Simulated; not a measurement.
# States layer by layer in Rb/Ag(111)

The density of states of Rb/Ag(111), projected onto the atoms of each layer (PBE, 6 × 6 k-points in the plane). Symbols along the top name the layers, the dashed line is the Fermi level. The brightest or darkest 1 % of values share one colour.

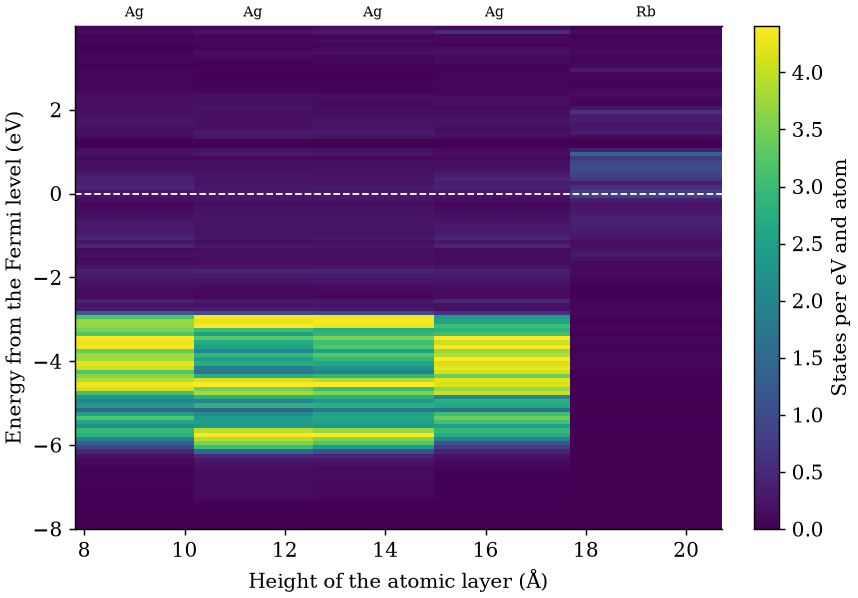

Within 1 eV of the Fermi level the Rb layer at 19.2 Å (one atom a cell, where full layers have four) has the most states, 0.60 per eV and atom, and the Ag layers at 11.4 and 13.8 Å the fewest, 0.21. There is one Rb atom to 29.0 Å² of surface. Rb sits on the upper face alone, in hcp hollows; whether it would rather sit elsewhere isn't told here. The lower face is bare.

Unless a measurement is named, the values are calculated.

Run time: 5.5 min on 4 threads of Arm Neoverse N1, shared host (relaxation of atoms and DOS, PBE, RbAg16, 17 atoms, k-mesh 6×6×1, cutoff 420 eV).
